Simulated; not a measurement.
**Single-point calculation of CmSe**

System: CmSe (F-43m, 2 atoms in the cell).
Method: DFT LDA+U, scalar-relativistic, plane waves, PAW, Ueff = 2 eV on Cm f, spin-polarised.

The structure was built on a prototype by a generator; it need not be a known phase. It belongs to a series of runs on one base structure; here: volume 32.541 Å³/atom. Figures and captions count atoms from 1; the log counts them from 0 in places.

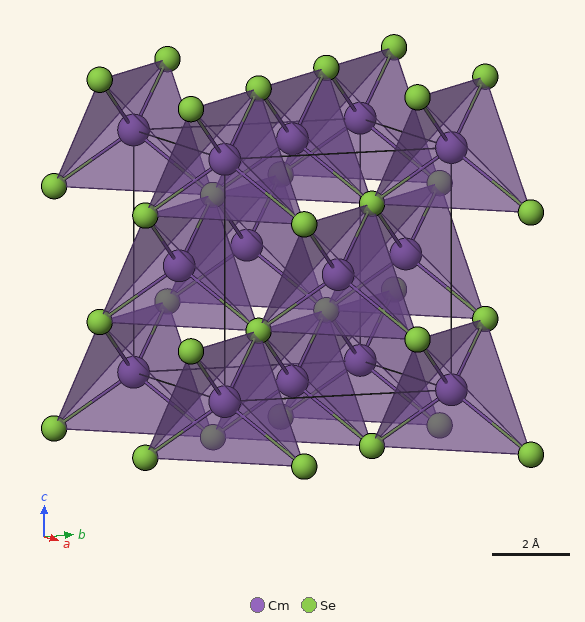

Figure 1. The structure as given in the input (polyhedral view of the cell 4 times as large as that of the calculation, set on its symmetry axes, seen slightly off an axis; polyhedra are completed across the faces of the cell).

### The input
```yaml
crystal:
  lattice:
    - [0.0, 3.1925970755, 3.1925970755]
    - [3.1925970755, 0.0, 3.1925970755]
    - [3.1925970755, 3.1925970755, 0.0]
  atoms:
    - { symbol: Cm, position: [0.0, 0.0, 0.0], spin: 7.28 }
    - { symbol: Se, position: [0.25, 0.25, 0.25] }
basis:
  ecutwfc: 420
  ecutrho_ratio: 4
kpoints:
  mp_grid: { grid: [6, 6, 6] }
hamiltonian:
  xc: lda
  hubbard:
    sites:
      - { species: Cm, l: f, u_eff: 2.0, starting_ns: start.occupation_matrices }
    ns_hold: { iters: 6 }
scf:
  occupations: { method: gaussian, width: 0.05 }
  lower_state_search: "off"
output:
  forces: true
  stress: true
  eigenvalues: true
  populations: true
  hubbard: { sites: [{ species: Cm, l: f }] }
magnetization:
  spin_polarized: true
```

Command:
```bash
dft run input.yaml --threads 2 --pin off --max-ram 3072MiB --backend cpu --events-out ev --progress --plain --runs-dir out
```

### Output
```
Cm: projections on atomic orbitals take those of the free atom [Xe 4f14 5d10] 5f7 6s2 6p6 6d1 7s2, of charge +0.00 (hamiltonian.pseudopotentials.projection_atoms); the dataset's partial waves leave at most 1.5e-4 of an orbital's norm unspanned inside its sphere
Se: projections on atomic orbitals take those of the free atom [Ar] 3d10 4s2 4p4, of charge +0.00 (hamiltonian.pseudopotentials.projection_atoms); the dataset's partial waves leave at most 2.3e-6 of an orbital's norm unspanned inside its sphere
hamiltonian.hubbard.sites[].starting_ns: atoms 0 take their starting occupation matrices from start.occupation_matrices, whose run converged (SHA-256 )
Engine: dft, aarch64-unknown-linux-gnu
Pseudopotentials: kind: paw
Pseudopotential: Cm, paw, valence charge 18, recommended cutoff 420 eV (normal), Cm.paw
Pseudopotential: Se, paw, valence charge 16, recommended cutoff 420 eV (normal), Se.paw
Functional definition: SPW92
  exchange = slater_x
  correlation = pw_c
Crystal: 2 atoms, lattice volume = 65.082 Å³
Basis set: ecut = 420 eV, 1243 PW (Γ)
Bands: 25, of which v1, the nominal top of the filled ones, is band 17 counted from 1 (16 counted from 0)
Symmetry: 24 space group operations
Space group: F-43m (ITA 216), of the structure as read, at distance tolerance 4.0e-5 Å
Magnetic group: BNS 216.74 (UNI 1576), of the structure as read, at distance tolerance 4.0e-5 Å
k-points: 16 of 216 (time reversal used)
Non-local potential: Cm, projectors of the file, l = 0: 3, l = 1: 2, l = 2: 2, l = 3: 3
Non-local potential: Se, projectors of the file, l = 0: 2, l = 1: 2, l = 2: 3, l = 3: 1
PAW form: soft (Blöchl's): semilocal exchange-correlation on the pseudo side does not see the compensation charge
PAW frozen core: Cm, regenerated for the run's functional, and the local potential with it (the file was generated under x = pbe(κ = 0.804, μ = 0.2195149727645171), c = pbe(β = 0.06672455060314922))
PAW frozen core: Se, regenerated for the run's functional, and the local potential with it (the file was generated under x = pbe(κ = 0.804, μ = 0.2195149727645171), c = pbe(β = 0.06672455060314922))
PAW one-centre angular grid: Cm, 590 points (default); XC on 64 Gauss nodes
PAW one-centre angular grid: Se, 590 points (default); XC on 64 Gauss nodes
Initial density: superposition of atomic densities (chi_scale 0.1, normalization cell, long waves kept (reshape's long-wave potential 0.00 eV rms))
Starting moments: Σ|m| = 7.28 μB on 1 of 2 sites
Initial wavefunctions: pseudopotential atomic-orbital guess
Functional: x = slater, c = lda
SCF iter   1: F=—  HF=-21169.342835 eV  |F-HF|=—  |Δ(HF+E_count)|=         —  Δρ=1.24e-1 (↑1.24e-1 ↓6.45e-2)  dr2=2.33e1  dr2_m=2.38e0  M=6.000 μB ∫|m|=6.003 μB  β_m=0.30  ethr=3.10e-3  ⟨swp⟩=5.9  Hψ=2959  notcnv=0
preconditioner: auto → none  [insulator: Δε(μ)=0.067 eV  Ē_g=9.265 eV  σ=0.050 eV  W_gap=0.66  n_scr=14 (ndim 8)  ℏωp=20.1 eV  f_vac=0.012  D(μ)=4.49/eV (n_scr^D=58)  ε∞_Penn≈5.7]
SCF iter   2: F=—  HF=-21168.040078 eV  |F-HF|=—  |Δ(HF+E_count)|=    1.30e0  Δρ=1.20e-1 (↑3.00e-2 ↓1.20e-1)  dr2=7.30e0  dr2_m=2.96e0  M=7.307 μB ∫|m|=7.398 μB  β_m=1.00  ethr=3.10e-3  ⟨swp⟩=4.0  Hψ=2117  notcnv=0  defer=43
preconditioner: auto → Kerker (q_TF=auto, 2.448 Å⁻¹)  [metal: Δε(μ)=0.019 eV  Ē_g=11.592 eV  σ=0.050 eV  W_gap=0.20  n_scr=14 (ndim 8)  ℏωp=21.6 eV  f_vac=0.040  D(μ)=2.70/eV (n_scr^D=14)]
spin=Collinear: Kerker preconditioning applied to the charge; magnetization (m = ρ↑ − ρ↓) channel mixes plain (no charge-response kernel on spin).
SCF iter   3: F=—  HF=-21165.573664 eV  |F-HF|=—  |Δ(HF+E_count)|=    2.47e0  Δρ=3.80e-2 (↑1.13e-2 ↓3.80e-2)  dr2=9.69e-1  dr2_m=1.80e-1  M=7.306 μB ∫|m|=7.428 μB  β_m=1.00  ethr=3.10e-3  ⟨swp⟩=3.2  Hψ=1947  notcnv=0  defer=36
SCF iter   4: F=—  HF=-21168.407492 eV  |F-HF|=—  |Δ(HF+E_count)|=    2.83e0  Δρ=9.99e-2 (↑4.08e-2 ↓9.99e-2)  dr2=1.49e1  dr2_m=6.54e-1  M=6.000 μB ∫|m|=6.034 μB  β_m=0.30  ethr=2.85e-3  ⟨swp⟩=3.0  Hψ=2027  notcnv=0  defer=43
SCF iter   5: F=—  HF=-21166.333720 eV  |F-HF|=—  |Δ(HF+E_count)|=    2.07e0  Δρ=1.70e-2 (↑1.16e-2 ↓1.70e-2)  dr2=4.28e-2  dr2_m=1.19e-1  M=7.039 μB ∫|m|=7.154 μB  β_m=1.00  ethr=2.85e-3  ⟨swp⟩=3.0  Hψ=1866  notcnv=0  defer=50
SCF iter   6: F=—  HF=-21166.410748 eV  |F-HF|=—  |Δ(HF+E_count)|=   7.70e-2  Δρ=8.30e-3 (↑3.76e-3 ↓8.30e-3)  dr2=1.27e-1  dr2_m=3.60e-3  M=7.106 μB ∫|m|=7.221 μB  β_m=1.00  ethr=1.26e-4  ⟨swp⟩=2.7  Hψ=1414  notcnv=0  defer=37
SCF iter   7: F=—  HF=-21166.559429 eV  |F-HF|=—  |Δ(HF+E_count)|=   1.49e-1  Δρ=3.94e-3 (↑3.94e-3 ↓3.67e-3)  dr2=4.81e-2  dr2_m=1.60e-5  M=7.092 μB ∫|m|=7.208 μB  β_m=0.30  ethr=1.26e-4  ⟨swp⟩=2.1  Hψ=1337  notcnv=0  defer=36
Mixer restart at iter 7: flushing history
spin-set hold released at iteration 7 (site moments contracting): the magnetisation degrees of freedom join the quasi-Newton model from the next iteration; the mixer history was flushed
SCF iter   8: F=—  HF=-21166.655560 eV  |F-HF|=—  |Δ(HF+E_count)|=         —  Δρ=1.74e-3 (↑1.74e-3 ↓1.41e-3)  dr2=1.09e-2  dr2_m=7.32e-5  M=7.067 μB ∫|m|=7.184 μB  β_m=0.30  ethr=1.26e-4  ⟨swp⟩=2.0  Hψ=1337  notcnv=0  defer=36
SCF iter   9: F=—  HF=-21166.705251 eV  |F-HF|=—  |Δ(HF+E_count)|=   4.97e-2  Δρ=1.09e-3 (↑1.09e-3 ↓7.67e-4)  dr2=4.30e-3  dr2_m=8.08e-5  M=7.055 μB ∫|m|=7.171 μB  β_m=0.64  ethr=3.21e-5  ⟨swp⟩=2.2  Hψ=1038  notcnv=0  defer=36
SCF iter  10: F=—  HF=-21166.754766 eV  |F-HF|=—  |Δ(HF+E_count)|=   4.95e-2  Δρ=7.67e-4 (↑5.08e-4 ↓7.67e-4)  dr2=1.78e-3  dr2_m=1.90e-5  M=7.039 μB ∫|m|=7.152 μB  β_m=0.57  ethr=1.26e-5  ⟨swp⟩=2.0  Hψ=1447  notcnv=0  defer=36
SCF iter  11: F=—  HF=-21166.754546 eV  |F-HF|=—  |Δ(HF+E_count)|=   2.20e-4  Δρ=3.37e-4 (↑3.04e-4 ↓3.37e-4)  dr2=4.84e-4  dr2_m=7.14e-6  M=7.030 μB ∫|m|=7.143 μB  β_m=0.79  ethr=5.24e-6  ⟨swp⟩=2.5  Hψ=1271  notcnv=0  defer=36
SCF iter  12: F=—  HF=-21166.754540 eV  |F-HF|=—  |Δ(HF+E_count)|=   5.98e-6  Δρ=1.85e-4 (↑1.32e-4 ↓1.85e-4)  dr2=1.19e-4  dr2_m=2.85e-6  M=7.022 μB ∫|m|=7.135 μB  β_m=0.89  ethr=1.42e-6  ⟨swp⟩=1.2  Hψ=780  notcnv=0  defer=36
SCF iter  13: F=—  HF=-21166.754534 eV  |F-HF|=—  |Δ(HF+E_count)|=   5.57e-6  Δρ=4.98e-5 (↑3.80e-5 ↓4.98e-5)  dr2=1.05e-5  dr2_m=2.34e-7  M=7.018 μB ∫|m|=7.129 μB  β_m=0.93  ethr=3.50e-7  ⟨swp⟩=2.2  Hψ=1267  notcnv=0  defer=36
SCF iter  14: F=—  HF=-21166.754535 eV  |F-HF|=—  |Δ(HF+E_count)|=   6.83e-7  Δρ=3.83e-5 (↑2.49e-5 ↓3.83e-5)  dr2=2.16e-6  dr2_m=1.63e-7  M=7.019 μB ∫|m|=7.130 μB  β_m=0.86  ethr=3.10e-8  ⟨swp⟩=2.0  Hψ=1277  notcnv=0  defer=36
SCF iter  15: F=—  HF=-21166.754534 eV  |F-HF|=—  |Δ(HF+E_count)|=   7.60e-7  Δρ=3.53e-5 (↑1.85e-5 ↓3.53e-5)  dr2=1.36e-6  dr2_m=1.27e-7  M=7.019 μB ∫|m|=7.131 μB  β_m=0.93  ethr=6.36e-9  ⟨swp⟩=2.0  Hψ=1262  notcnv=0  defer=36
SCF iter  16: F=-21166.754534 eV  HF=-21166.754534 eV  |F-HF|=2.50e-8  |Δ(HF+E_count)|=   2.00e-8  Δρ=5.35e-6 (↑3.75e-6 ↓5.35e-6)  dr2=7.79e-8  dr2_m=2.54e-9  M=7.020 μB ∫|m|=7.131 μB  ethr=2.94e-10  ⟨swp⟩=6.2  Hψ=3384  notcnv=0
SCF 1 converged in 16 iterations: F = -21166.754534 eV  dr2 = 7.79e-8
  greatest PAW one-centre occupation: 1.000 electrons in one spin orbital (limit 2), on the Se atom at site 1 (counted from 0), in its partial waves of l = 2
```

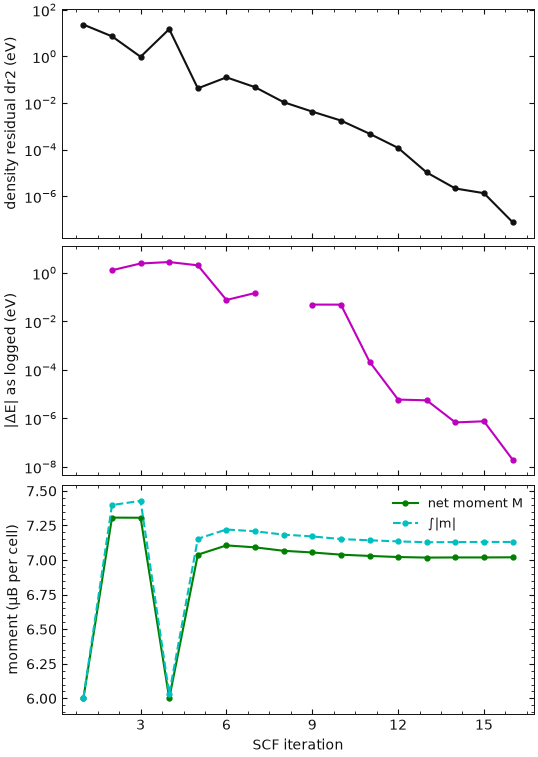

Figure 2. Convergence of the self-consistent field: density residual dr2, size of the energy change and magnetic moment against the SCF iteration. The residual falls unevenly and jumps up by a factor of two or more 2 times on the way down. The net moment goes from 6.0 to 7.0 μB per cell.

```
SCF converged after 16 iterations
Magnetization: 7.0196 μB (20.5098 up, 13.4902 down)
Absolute magnetization: 7.1263 μB (∫|ρ↑−ρ↓|, with the PAW one-centre terms)
Spin contamination: 0.0533 ħ² per cell (⟨S²⟩ above its minimum at these occupations)
Per-site moments (μB) at R_I (Å): [(6.622659538728937, 1.1405089457152486), (-0.04360110795970172, 1.1405089457152486)]
Free energy (F): -21166.754534 eV
Harris-Foulkes:  -21166.754534 eV  (|F-HF|=2.50e-8)
Internal energy: -21166.750154 eV  (E = F + TS)
E sigma→0 (E₀):  -21166.752344 eV
Entropy (-TS):   -0.004380 eV (-2.190 meV/atom)
Fermi energy:    10.531080 eV
--- Per-component energies (eV) ---
  E_band       = -449.687621
  E_kinetic    = 478.684724
  E_local      = -4894.010662  (includes V_loc(G=0)·N_el)
  E_nonlocal   = 198.785718
  E_hartree    = 2166.963832
  E_xc         = -278.794039
  E_vxc        = -291.077581  (∫ρ·V_xc dr)
  E_hubbard    = 0.207987  (on-site DFT+U / exact-exchange correction)
  E_vhub       = -6.756080  (the Hubbard potential's part of the band-sum identity)
  E_paw        = -15321.821689  (= ΣΔE_a)
  E_vpaw       = -269.225232  (= ΣTr[D̂ρ^β])
  E_aug_tail   = -0.000631  (compensation charges beyond the density's cutoff)
  E_ewald      = -3519.332238
  E_core_change = 2.566845  (= ΣΔE_core)
  E_smearing   = -0.004380  (= −TS)
  E_closure    = 0.000000  (closes the sum)
  Σ components = -21166.754534   (vs F -21166.754534, Δ=0.00e0)
--- Specified on-site occupations, and those of the state reported ---
  electrons in the specified blocks: 7.1698 specified, 7.1721 found
  site 0 (l=f) ↓: largest change of an orbital's occupation 0.0026; electrons 0.1956 specified, 0.1976 found; spectral distance 0.0026
  site 0 (l=f) ↑: largest change of an orbital's occupation 0.0001; electrons 6.9743 specified, 6.9745 found; spectral distance 0.0001
--- Forces (eV/Å), atoms counted from 1 ---
  atom   1  Cm     0.00000000    -0.00000000    -0.00000000
  atom   2  Se    -0.00000000     0.00000000     0.00000000
  max |Σ_I F_I| component: 2.17e-16 eV/Å
--- Stress (GPa, compression-positive) ---
       -0.091183       0.000000      -0.000000
        0.000000      -0.091183       0.000000
       -0.000000       0.000000      -0.091183
  P = ⅓ Tr σ = -0.0912 GPa (-0.912 kbar)
--- Band table (eV; the first three rows and the last of 32) ---
  k-point 0 ↑: bands = ["-42.2570", "-38.2743", "-38.2743", "-38.2743", "-38.2665", "-38.2665", "-12.2037", "-12.2037", "-12.2037", "-4.0718", "5.1833", "5.1833", "5.1833", "5.7766", "5.7938", "5.7938", "5.7938", "6.4819", "6.4819", "6.4819", "9.7358", "11.5816", "11.5816", "15.2585", "15.2585"]
  k-point 1 ↑: bands = ["-42.2567", "-38.2743", "-38.2743", "-38.2740", "-38.2665", "-38.2665", "-12.2608", "-12.2102", "-12.2102", "-3.9187", "5.1043", "5.2198", "5.2198", "5.7619", "5.7619", "5.7947", "5.8051", "6.2142", "6.5789", "6.5789", "10.6589", "11.4242", "11.4242", "14.6633", "15.5860"]
  k-point 2 ↑: bands = ["-42.2560", "-38.2742", "-38.2742", "-38.2735", "-38.2665", "-38.2665", "-12.3707", "-12.2231", "-12.2231", "-3.6195", "5.0503", "5.2896", "5.2896", "5.7337", "5.7337", "5.7776", "5.7967", "6.0519", "6.6980", "6.6980", "11.5656", "11.5656", "11.9264", "12.9614", "14.7463"]
  k-point 15 ↓: bands = ["-38.8156", "-38.2863", "-38.2863", "-38.2788", "-38.2788", "-38.2782", "-10.0454", "-9.7994", "-9.7724", "-3.0457", "5.3531", "6.4951", "7.0876", "10.3872", "10.9099", "11.1083", "11.1125", "11.2367", "11.3546", "11.4689", "11.4786", "12.2174", "13.5816", "14.4584", "15.5136"]
Occupation matrices written to [file]
--- Löwdin populations: 2 sites ---
  site symbol       q [e]    m [muB]
     0     Cm     17.8358     7.0859
     1     Se     16.0764    -0.0744
  spilling = 0.002585 (of n_electrons = 34.000000)
--- Occupation matrices: 1 shell (run DFT+U table (all-electron-ortho-atomic); ε = 6.07e-3) ---
  Cm0 f_5F: site group Td (-43m)
  Cm0 f_5F up     Tr n = 6.9745  λ = 0.987 0.998 0.998 0.998 0.998 0.998 0.998  [xyz 1.00 (A1 1.00) A1(1.00) | 6× z3 0.17 (T1 0.50) T1(0.50)]
  Cm0 f_5F dn     Tr n = 0.1976  λ = 0.012 0.012 0.012 0.015 0.015 0.015 0.117  [6× z3 0.17 (T1 0.50) T1(0.50) | xyz 1.00 (A1 1.00) A1(1.00)]
  specified occupation → Cm0 f_5F up: matrix, ‖Δ‖_F = 0.0001, Tr Δ = -0.0003, displaced = 0.0001, d_λ = 0.0001; orbital distance = 0.0000
  specified occupation → Cm0 f_5F dn: matrix, ‖Δ‖_F = 0.0026, Tr Δ = -0.0020, displaced = 0.0016, d_λ = 0.0026; orbital distance = 0.0000
  Tr n, λ and their labels are of the run-group-symmetrised matrices; stabiliser: 24 of 48 elements of G0×{1,Θ} (closed), max defect 3.9e-15 at τ = 1.3e-3
```

### File populations.tsv
```
# site	symbol	l	j	q_up	q_dn
# orbitals = lowdin
# n_electrons = 34.000000
# spilling = 0.002585
# projection_atom_Cm: [Xe 4f14 5d10] 5f7 6s2 6p6 6d1 7s2
# projection_atom_Se: [Ar] 3d10 4s2 4p4
0	Cm	0_6S	-	0.988794	0.990456
0	Cm	0_7S	-	0.264032	0.263409
0	Cm	1_6P	-	2.988163	2.983298
0	Cm	2_6D	-	1.243813	0.936529
0	Cm	3_5F	-	6.976011	0.201250
1	Se	0_4S	-	0.816460	0.826554
1	Se	1_4P	-	2.184626	2.248919
1	Se	2_3D	-	4.999919	4.999887
```

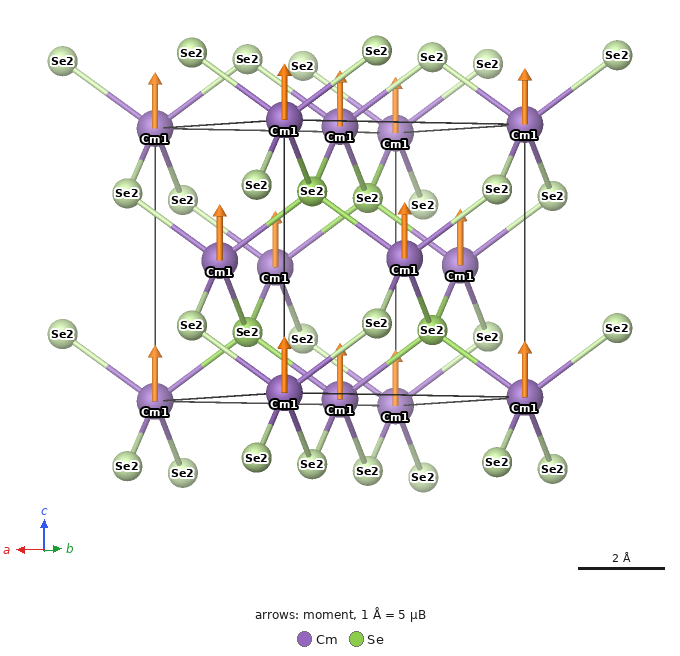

Figure 3. Magnetic moments of the sites as orange arrows (ball-and-stick view of the cell 4 times as large as that of the calculation, set on its symmetry axes, seen at an oblique angle; neighbours outside the cell are drawn fainter; atoms are numbered from 1 in the order of the input); small moments hardly show. The run is collinear, so the axis drawn is arbitrary. Site moments: Cm1 (6.62 μB). They are counted near the atoms and needn't add up to the moment of the cell.

### Results in brief

| quantity | value |
| --- | --- |
| outcome | converged |
| space group (tolerance 0.01 Å) | F-43m (216) |
| electrons treated | 34 |
| free energy | −21166.7545 eV |
| Fermi energy | 10.531 eV |
| gap on the k-point mesh | none (metallic) |
| net moment of the cell | 7.02 μB |
| integrated absolute moment | 7.13 μB |
| pressure | −0.09 GPa |
| largest force (length of the vector) | under 0.001 eV/Å |
| hardware | 2 threads of Arm Neoverse N1, 54 GiB of memory available, shared host |
| wall time | 11 s (CPU time 21 s) |
| peak memory | 0.44 GiB |

### Notes

The electronic state found may not be the lowest one. DFT+U on an f shell has many self-consistent states, and spin–orbit coupling is left out here.
